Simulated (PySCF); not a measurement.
## Run report: C6H5ClF3NOSi, NMR shielding calculation

C6H5ClF3NOSi, SMILES [O-][n+]1c(C(F)(F)F)ccc(Cl)c1[SiH3], computed with GIAO PBE0/6-31G* NMR shielding, non-relativistic, gas phase (PySCF 2.14.0).

The geometry comes from this level: GFN2-xTB. Figures and captions count atoms from 1; the log counts them from 0 in places.

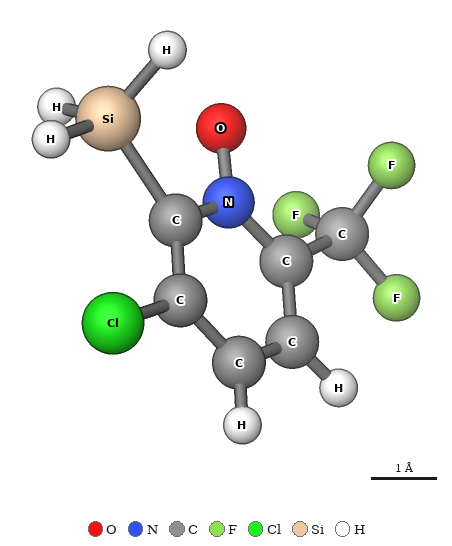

The structure as given in the input (ball-and-stick view, seen at a tilt).

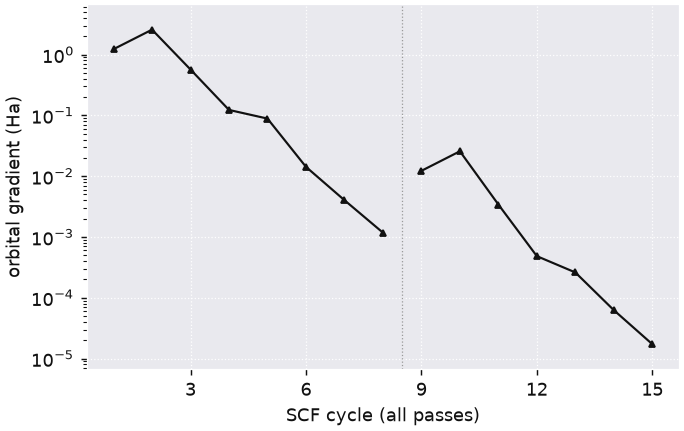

Convergence of the self-consistent field: orbital gradient against the SCF cycle. The dotted line marks the change from a coarse to the final integration grid. The first 8 cycles use a coarse grid, the final grid takes over at cycle 9, and the field converges after 15 cycles in all.

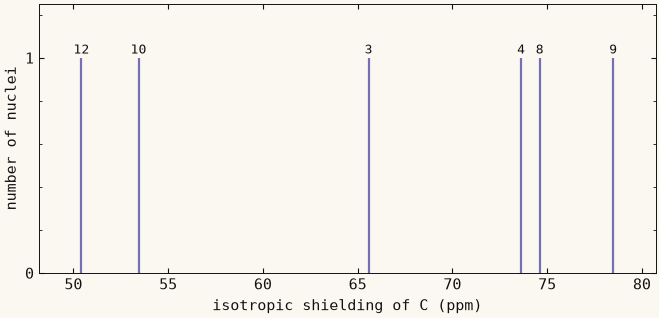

Isotropic shieldings of the carbon nuclei in this fixed geometry, labelled by atom number; shielding grows to the right, so chemical shift grows to the left. The least shielded is C12 (50.4 ppm), the most shielded C9 (78.5 ppm).

The input and output of the run follow.

## Input file
```
{"job": {"xc": "PBE0", "basis": "6-31G*", "kind": "nmr", "pop": false}, "charge": 0, "multiplicity": 1}
O      0.300168    -1.807338     0.401176
N      0.055950    -0.602014     0.137025
C     -1.200591    -0.100298     0.131304
C     -2.314356    -1.060208     0.460239
F     -3.507527    -0.442470     0.423237
F     -2.200172    -1.582306     1.685374
F     -2.391242    -2.076633    -0.404457
C     -1.421813     1.232415    -0.165873
C     -0.353300     2.057751    -0.459160
C      0.926149     1.504809    -0.442752
Cl     2.281202     2.490305    -0.800144
C      1.120982     0.173660    -0.143048
Si     2.635216    -0.975646    -0.004793
H     -2.431018     1.611724    -0.164774
H     -0.500963     3.098162    -0.693848
H      3.785092    -0.115649    -0.309674
H      2.496732    -1.985992    -1.040350
H      2.710731    -1.413955     1.378861
```

The first line tells a small driver script what to run in PySCF; the rest is the geometry in Å.

Run as:
```bash
OMP_NUM_THREADS=1 python <driver script> task.json out
```

## Output
```
coarse grid: 18272 points
cycle   1  E = -1409.5651272182  dE =  2.750e+00  |g| = 1.228e+00  |ddm| = 4.842e+00
cycle   2  E = -1408.5103115084  dE =  1.055e+00  |g| = 2.571e+00  |ddm| = 3.293e+00
cycle   3  E = -1409.7773610265  dE = -1.267e+00  |g| = 5.679e-01  |ddm| = 2.821e+00
cycle   4  E = -1409.8471006653  dE = -6.974e-02  |g| = 1.229e-01  |ddm| = 6.699e-01
cycle   5  E = -1409.8486136431  dE = -1.513e-03  |g| = 8.852e-02  |ddm| = 1.992e-01
cycle   6  E = -1409.8505810805  dE = -1.967e-03  |g| = 1.424e-02  |ddm| = 1.019e-01
cycle   7  E = -1409.8506328091  dE = -5.173e-05  |g| = 4.029e-03  |ddm| = 1.951e-02
cycle   8  E = -1409.8506365747  dE = -3.766e-06  |g| = 1.178e-03  |ddm| = 5.346e-03
final grid: 174792 points
cycle   9  E = -1409.7727802015  dE = -2.600e-05  |g| = 1.224e-02  |ddm| = 3.263e-02
cycle  10  E = -1409.7726724664  dE =  1.077e-04  |g| = 2.568e-02  |ddm| = 3.591e-02
cycle  11  E = -1409.7728093998  dE = -1.369e-04  |g| = 3.419e-03  |ddm| = 2.748e-02
cycle  12  E = -1409.7728119489  dE = -2.549e-06  |g| = 4.837e-04  |ddm| = 3.741e-03
cycle  13  E = -1409.7728119879  dE = -3.904e-08  |g| = 2.610e-04  |ddm| = 6.639e-04
cycle  14  E = -1409.7728120048  dE = -1.690e-08  |g| = 6.257e-05  |ddm| = 3.193e-04
cycle  15  E = -1409.7728120057  dE = -9.136e-10  |g| = 1.725e-05  |ddm| = 8.252e-05
converged SCF energy = -1409.7728120057

GIAO shielding tensors (ppm)
atom      isotropic    diamagn.    paramagn.     s11        s22        s33       span
  0 O      -95.026     398.473    -493.499   -353.483    -91.306    159.710    513.193
  1 N      -31.612     323.429    -355.041   -148.686   -105.636    159.486    308.173
  2 C       65.577     259.237    -193.660      8.438     46.581    141.713    133.275
  3 C       73.627     242.772    -169.144     62.812     76.875     81.195     18.383
  4 F      282.551     470.352    -187.802    212.571    271.920    363.162    150.590
  5 F      275.300     472.998    -197.698    202.189    268.387    355.326    153.136
  6 F      275.190     472.977    -197.786    202.108    268.221    355.241    153.133
  7 C       74.608     261.366    -186.757    -17.278     57.719    183.384    200.662
  8 C       78.487     258.315    -179.828     -3.502     65.132    173.830    177.332
  9 C       53.438     263.499    -210.061    -35.311     57.788    137.835    173.146
 10 Cl     731.716    1146.776    -415.059    585.257    655.629    954.263    369.006
 11 C       50.422     254.967    -204.545      6.507     19.853    124.906    118.398
 12 Si     480.045     884.852    -404.807    464.463    476.916    498.757     34.294
 13 H       24.917      29.421      -4.504     20.773     24.180     29.797      9.024
 14 H       25.490      29.030      -3.540     21.570     25.349     29.552      7.982
 15 H       27.666      29.716      -2.050     22.674     28.564     31.761      9.087
 16 H       27.652      30.597      -2.944     23.788     26.448     32.722      8.934
 17 H       27.651      30.602      -2.951     23.777     26.461     32.716      8.939
```

## Summary

| quantity | value |
| --- | --- |
| outcome | converged |
| total energy | −1409.772812 hartree |
| HOMO | −7.07 eV |
| LUMO | −1.74 eV |
| dipole moment | 3.60 D |
| isotropic shielding, O | −95.0 ppm |
| isotropic shielding, N | −31.6 ppm |
| isotropic shielding, C | 50.4 to 78.5 ppm |
| isotropic shielding, F | 275.2 to 282.6 ppm |
| isotropic shielding, Cl | 731.7 ppm |
| hardware | 1 CPU thread, shared host |
| wall time | 32 s |
| peak memory | 0.98 GiB |

Hardware used: one thread of AMD EPYC 9R45. The machine was shared with other jobs.
